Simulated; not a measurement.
# Na on the Si site in SiC: how the atoms around it move

Na on the Si site in SiC, a crystal with space group F4̄3m: neutral, in a supercell of 54 atoms whose total spin moment was set to 1 μB. The atoms were relaxed with r²SCAN.

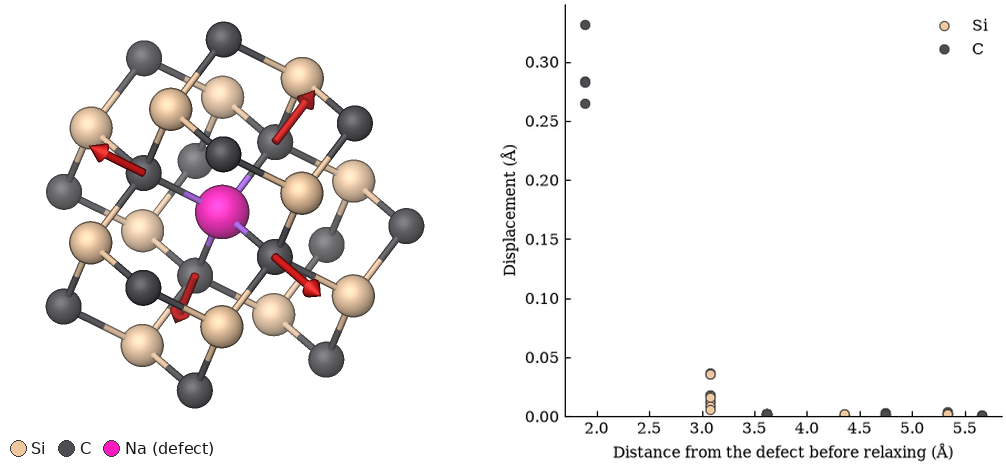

Left: the surroundings of the defect before relaxing, with arrows 5 times as long as the displacements. Right: how far each other atom moves.

The nearest neighbours of the Na atom are four C. Their distance from it grows from 1.89 to 2.18 Å on average. The largest displacement of another atom is 0.33 Å; beyond 4.6 Å, half the shortest distance between a defect and its periodic image, no atom moves by more than 0.01 Å.

Cost of the run (relaxation of atoms, r2SCAN, spin-polarised, NaSi26C27, 54 atoms, k-mesh 2×2×2, cutoff 500 eV): 6.4 min of wall time on 4 threads of Arm Neoverse V2, shared host.
